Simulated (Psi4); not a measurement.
**Property calculation of CH3NSn**

- system: CH3NSn, SMILES N#[C][SnH3]
- method: PW91/STO-6G, RKS, sfX2C (Psi4 1.11)

The run did not end well. The geometry comes from this level: PBE0-D4/def2-TZVP.

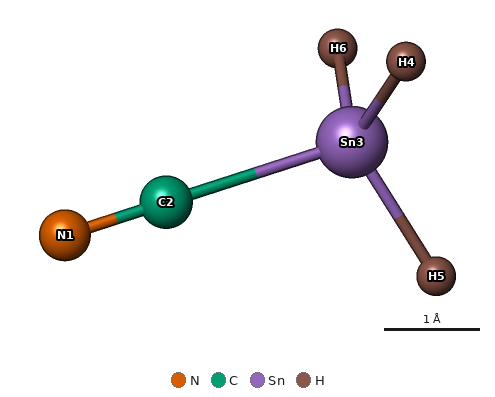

*The structure (ball-and-stick view, seen at a tilt; atoms are numbered from 1 in the order of the input). Sticks mark near contacts.*

Bond lengths as drawn: C–N 1.15 Å, C–Sn 2.11 Å and H–Sn 1.70 Å.

**The input (job.py)**
```python
import psi4

psi4.set_memory(1600000000)
psi4.set_num_threads(1)
psi4.core.set_output_file('run.log', False)

m = psi4.geometry("""
0 1
N      2.057000    -0.924700     1.310700
C      1.149600    -0.518100     0.728500
Sn    -0.513900     0.221600    -0.342800
H     -0.145000     1.830100    -0.731400
H     -0.663700    -0.763700    -1.714300
H     -1.841900     0.090700     0.703000
symmetry c1
no_reorient
no_com
""")

psi4.set_options({
    'basis': 'STO-6G',
    'reference': 'rks',
    'scf_type': 'pk',
    'dft_radial_points': 12,
    'dft_spherical_points': 6,
    'maxiter': 60,
    'relativistic': 'x2c',
})

E, wfn = psi4.energy('PW91', return_wfn=True)
psi4.oeprop(wfn, 'LOWDIN_CHARGES', 'ESP_AT_NUCLEI', 'MULLIKEN_CHARGES')
print('E =', round(E, 9))
for k, v in sorted(psi4.core.scalar_variables().items()):
    print(f'{k:45s} {v:18.10f}')
```

Run on 1 thread of Intel Xeon @ 2.50GHz (Skylake/Cascade Lake), 12 GiB of memory available, shared host.

Launch command:
```bash
python job.py
```

**The program's output**
```
Relativistic analytic gradients are not implemented yet, re-routing to finite differences.

   => Loading Basis Set <=

    Name: STO-6G
    Role: ORBITAL
    Keyword: BASIS

         ---------------------------------------------------------
                                   SCF
                              RKS Reference
                        1 Threads,   1525 MiB Core
         ---------------------------------------------------------

  ==> Geometry <==

    Molecular point group: c1
    Full point group: C1

    Geometry (in Angstrom), charge = 0, multiplicity = 1:

       Center              X                  Y                   Z               Mass
    ------------   -----------------  -----------------  -----------------  -----------------
         N            2.057000000000    -0.924700000000     1.310700000000    14.003074004430
         C            1.149600000000    -0.518100000000     0.728500000000    12.000000000000
         SN          -0.513900000000     0.221600000000    -0.342800000000   119.902201630000
         H           -0.145000000000     1.830100000000    -0.731400000000     1.007825032230
         H           -0.663700000000    -0.763700000000    -1.714300000000     1.007825032230
         H           -1.841900000000     0.090700000000     0.703000000000     1.007825032230

  Running in c1 symmetry.

  Rotational constants: A =      2.09362  B =      0.09356  C =      0.09354 [cm^-1]
  Rotational constants: A =  62765.16277  B =   2804.73428  C =   2804.31535 [MHz]
  Nuclear repulsion =  204.406460439445368

  Charge       = 0
  Multiplicity = 1
  Electrons    = 66
  Nalpha       = 33
  Nbeta        = 33

  ==> Algorithm <==

  SCF Algorithm Type is PK.
  DIIS enabled.
  MOM disabled.
  Fractional occupation disabled.
  Guess Type is SAD.
  Energy threshold   = 1.00e-06
  Density threshold  = 1.00e-06
  Integral threshold = 1.00e-12

  ==> Primary Basis <==

  Basis Set: STO-6G
    Blend: STO-6G
    Number of shells: 20
    Number of basis functions: 40
    Number of Cartesian functions: 42
    Spherical Harmonics?: true
    Max angular momentum: 2

  ==> DFT Potential <==

   => LibXC <=

    Version 7.1.2

   => Composite Functional: PW91 <=

    PW91 GGA Exchange-Correlation Functional

    Deriv               =              1
    GGA                 =           TRUE
    Meta                =          FALSE

    Exchange Hybrid     =          FALSE
    MP2 Hybrid          =          FALSE

   => Exchange Functionals <=

    1.0000    XC_GGA_X_PW91

   => Correlation Functionals <=

    1.0000    XC_GGA_C_PW91

   => LibXC Density Thresholds  <==

    XC_GGA_C_PW91:  1.00E-12
    XC_GGA_X_PW91:  1.00E-15

   => Molecular Quadrature <=

    Radial Scheme          =       TREUTLER
    Pruning Scheme         =           NONE
    Nuclear Scheme         =       TREUTLER

    Blocking Scheme        =         OCTREE
    BS radius alpha        =              1
    Pruning alpha          =              1
    Radial Points          =             12
    Spherical Points       =              6
    Total Points           =            406
    Total Blocks           =              7
    Max Points             =             92
    Max Functions          =             39
    Weights Tolerance      =       1.00E-15

   => Loading Basis Set <=

    Name: (STO-6G AUX)
    Role: DECON
    Keyword: BASIS_RELATIVISTIC

  ==> Integral Setup <==

  Using in-core PK algorithm.
   Calculation information:
      Number of atoms:                   6
      Number of AO shells:              20
      Number of primitives:            120
      Number of atomic orbitals:        42
      Number of basis functions:        40

      Integral cutoff                 1.00e-12
      Number of threads:                 1

  Performing in-core PK
  Using 673220 doubles for integral storage.
  We computed 19464 shell quartets total.
  Whereas there are 22155 unique shell quartets.

  ==> DiskJK: Disk-Based J/K Matrices <==

    J tasked:                  Yes
    K tasked:                   No
    wK tasked:                  No
    Memory [MiB]:             1143
    Schwarz Cutoff:          1E-12

  Cached 100.0% of DFT collocation blocks in 0.000 [GiB].

 OEINTS: Using relativistic (X2C) overlap, kinetic, and potential integrals.
         ------------------------------------------------------------
         Spin-Free X2C Integrals at the One-Electron Level (SFX2C-1e)
         ------------------------------------------------------------

  ==> X2C Options <==

    Computational Basis: STO-6G
    X2C Basis: (STO-6G AUX)
    The X2C Hamiltonian will be computed in the X2C Basis

    Comparing only 40 out of 240 elements of H_Dirac

    The 1-norm of |H_X2C - H_Dirac| is: 51894654825657065470242586624.000000000000

    WARNING: The X2C and Dirac Hamiltonians have substatially different eigenvalues!
             This is probably caused by the recontraction of the basis set.

  Minimum eigenvalue in the overlap matrix is 1.5720536035E-01.
  Reciprocal condition number of the overlap matrix is 8.0077422953E-02.
    Using symmetric orthogonalization.

  ==> Pre-Iterations <==

  SCF Guess: Superposition of Atomic Densities via on-the-fly atomic UHF (no occupation information).

   -------------------------
    Irrep   Nso     Nmo
   -------------------------
     A         40      40
   -------------------------
    Total      40      40
   -------------------------

  ==> Iterations <==

                        Total Energy        Delta E     RMS |[F,P]|

   @RKS iter SAD: -103788790319306334455669456896.00000000000000   -1.03789e+29   0.00000e+00
   @RKS iter   1: -103789014828286331768121851904.00000000000000   -2.24509e+23   2.36938e+16 ADIIS
```

**Standard output**
```
Traceback (most recent call last):
  [frames left out]
Exception: ADIIS minimization failed. File a bug, and include your entire input and output files.
```

**What the run reported**

| quantity | value |
| --- | --- |
| outcome | not converged |
| wall time | 9.9 s |
| peak memory | 0.2 GiB |

Some settings of this run were drawn to be unusual or wrong (dft_radial_points set to 12; dft_spherical_points set to 6; maxiter set to 60). The run did not converge: “Exception: ADIIS minimization failed. File a bug, and include your entire input and output files.” Its last values aren't those of a finished run.
